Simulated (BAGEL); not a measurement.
**triplet CH3GaO2 at 3 levels**

Wanted: a comparison of 3 runs (UHF/3-21G, ROHF/6-31G*, UHF/6-31G*) of triplet CH3GaO2. 

The results are computed with BAGEL 1.2.2.

5 further runs of the same task are left out: 5 that didn't finish.

## (1) The system as given

CH3GaO2 has 7 atoms, charge 0, and is taken as a triplet. As SMILES of the parent species, `O=[C](O)[GaH2]`. Geometry: a GFN2-xTB relaxation, a rough one for these elements and not checked as a minimum. That shape belongs to the parent species and isn't relaxed for this state.

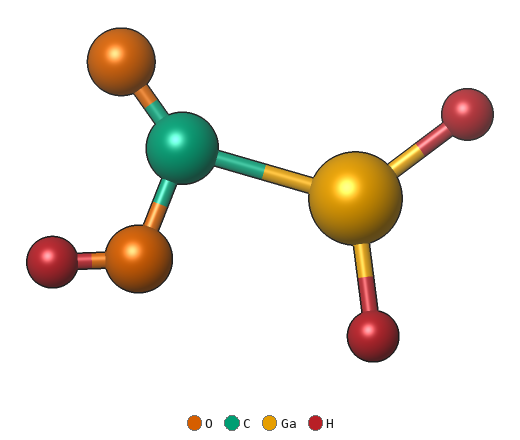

The structure, seen from a chosen angle (oxygen orange, carbon teal, gallium amber, hydrogen red).

## (2) The energy at UHF/3-21G (density fitting with qzvpp-jkfit) (run 1)

job.json reads:

```json
{ "bagel": [

{
  "title": "molecule",
  "basis": "3-21g",
  "df_basis": "qzvpp-jkfit",
  "angstrom": "true",
  "geometry": [
    { "atom": "O", "xyz": [       0.454100,      -0.671360,       1.885200 ] },
    { "atom": "C", "xyz": [       0.277040,      -0.369330,       0.738120 ] },
    { "atom": "O", "xyz": [       0.906570,      -0.972890,      -0.293110 ] },
    { "atom": "Ga", "xyz": [      -0.799870,       0.920870,      -0.423950 ] },
    { "atom": "H", "xyz": [       1.523920,      -1.676530,      -0.017910 ] },
    { "atom": "H", "xyz": [      -1.878470,       1.980250,       0.075320 ] },
    { "atom": "H", "xyz": [      -0.483290,       0.788990,      -1.963660 ] }
  ]
},

{ "title": "uhf", "nopen": 2 },

{ "title": "print", "file": "orbitals.molden", "orbitals": "true" }

]}
```

On the command line:

```console
$ BAGEL_NUM_THREADS=1 BAGEL job.json > job.out
```

The log of the run:

```text
* using 1 threads per process

  ===============================================================
  ===============================================================

  *** Geometry ***

[... 23 lines left out ...]
      * DIIS with orbital gradients will be used.

  === UHF iteration (3-21g) ===
      0      -2101.79563086          0.04500153           0.24
      1      -2101.88140416          0.03597065           0.27
      2      -2101.91354896          0.02726845           0.23
[... 29 lines of this table left out ...]
     32      -2101.97578638          0.00000001           0.20
    * SCF iteration converged.

    * S^2 (UHF) is 2.0188

    * Permanent dipole moment:
           (   -0.622836,     0.707075,    -0.246419) a.u.

    * METHOD: UHF                                  8.40

    * METHOD: PRINT                                0.01

  ===============================================================
```

It took 9.6 s on 1 thread of Intel Xeon at 2.50GHz (Skylake/Cascade Lake), shared host.

## (3) A single-point energy at ROHF/6-31G(d) (density fitting with qzvpp-jkfit, spherical functions) (run 2)

input.json reads:

```json
{ "bagel" : [

{
  "title" : "molecule",
  "basis" : "6-31gs.json",
  "df_basis" : "qzvpp-jkfit",
  "angstrom" : true,
  "geometry" : [
    { "atom" : "O", "xyz" : [       0.454100,      -0.671360,       1.885200 ] },
    { "atom" : "C", "xyz" : [       0.277040,      -0.369330,       0.738120 ] },
    { "atom" : "O", "xyz" : [       0.906570,      -0.972890,      -0.293110 ] },
    { "atom" : "Ga", "xyz" : [      -0.799870,       0.920870,      -0.423950 ] },
    { "atom" : "H", "xyz" : [       1.523920,      -1.676530,      -0.017910 ] },
    { "atom" : "H", "xyz" : [      -1.878470,       1.980250,       0.075320 ] },
    { "atom" : "H", "xyz" : [      -0.483290,       0.788990,      -1.963660 ] }
  ]
},

{
  "title" : "rohf",
  "nopen" : 2
},

{
  "title" : "print",
  "file" : "orbitals.molden",
  "orbitals" : true
}

]}
```

The basis set 6-31G* is read from a file made from the Basis Set Exchange's data (not shown).

On the command line:

```console
$ BAGEL_NUM_THREADS=1 BAGEL input.json > input.out
```

The log of the run:

```text
* using 1 threads per process

  ===============================================================
  ===============================================================

  *** Geometry ***

[... 23 lines left out ...]
      * DIIS with orbital gradients will be used.

  === ROHF iteration (6-31gs.json) ===
      0      -2111.64286812          0.04673576           0.45
      1      -2111.51342088          0.06223154           0.53
      2      -2111.35567232          0.06452812           0.55
[... 29 lines of this table left out ...]
     32      -2112.14018979          0.00000000           0.40
    * SCF iteration converged.

    * S^2 (ROHF) is 2.0000

    * Permanent dipole moment:
           (   -0.725806,     0.826095,    -0.295074) a.u.

    * METHOD: ROHF                                14.41

    * METHOD: PRINT                                0.02

  ===============================================================
```

It took 16 s on 1 thread of Intel Xeon at 2.50GHz (Skylake/Cascade Lake), shared host.

## (4) The energy at UHF/6-31G(d) (density fitting with qzvpp-jkfit, spherical functions) (run 3)

input.json reads:

```json
{ "bagel": [

{
  "title": "molecule",
  "basis": "6-31gs.json",
  "df_basis": "qzvpp-jkfit",
  "angstrom": true,
  "geometry": [
    { "atom": "O", "xyz": [    0.454100,   -0.671360,    1.885200 ] },
    { "atom": "C", "xyz": [    0.277040,   -0.369330,    0.738120 ] },
    { "atom": "O", "xyz": [    0.906570,   -0.972890,   -0.293110 ] },
    { "atom": "Ga", "xyz": [   -0.799870,    0.920870,   -0.423950 ] },
    { "atom": "H", "xyz": [    1.523920,   -1.676530,   -0.017910 ] },
    { "atom": "H", "xyz": [   -1.878470,    1.980250,    0.075320 ] },
    { "atom": "H", "xyz": [   -0.483290,    0.788990,   -1.963660 ] }
  ]
},
{ "title": "uhf", "nopen": 2 },
{ "title": "print", "file": "orbitals.molden", "orbitals": true }

]}
```

The basis set 6-31G* is read from a file made from the Basis Set Exchange's data (not shown).

On the command line:

```console
$ BAGEL_NUM_THREADS=1 BAGEL input.json > input.out
```

The log of the run:

```text
* using 1 threads per process

  ===============================================================
  ===============================================================

  *** Geometry ***

[... 23 lines left out ...]
      * DIIS with orbital gradients will be used.

  === UHF iteration (6-31gs.json) ===
      0      -2111.64286812          0.04673576           0.43
      1      -2111.50329177          0.06249741           0.46
      2      -2111.34103760          0.06508834           0.39
[... 29 lines of this table left out ...]
     32      -2112.15011282          0.00000001           0.57
    * SCF iteration converged.

    * S^2 (UHF) is 2.0262

    * Permanent dipole moment:
           (   -0.717658,     0.815381,    -0.271774) a.u.

    * METHOD: UHF                                 17.42

    * METHOD: PRINT                                0.01

  ===============================================================
```

Run time: 19 s. Hardware: 1 thread of Intel Xeon at 2.50GHz (Skylake/Cascade Lake), shared host.

## (5) Overview of the runs

```tsv
run	level	energy (Eh)	dipole moment (D)	⟨S²⟩	wall time
1	UHF/3-21G (density fitting with qzvpp-jkfit)	-2101.975786	2.48	2.019	9.6 s
2	ROHF/6-31G* (density fitting with qzvpp-jkfit, spherical functions)	-2112.140190	2.89	2.000	16 s
3	UHF/6-31G* (density fitting with qzvpp-jkfit, spherical functions)	-2112.150113	2.85	2.026	19 s
```

## (6) Summary of results

| quantity | value |
| --- | --- |
| run 3: total energy | -2112.15011 Eh |
| run 3: dipole moment | 2.85 D |
| run 3: ⟨S²⟩ | 2.026 |

What this shows: The dipole moment (its size) runs from 2.48 D (UHF/3-21G) to 2.89 D (ROHF/6-31G*). The two ends differ in method and basis. All runs together took 45 s, the longest 19 s.
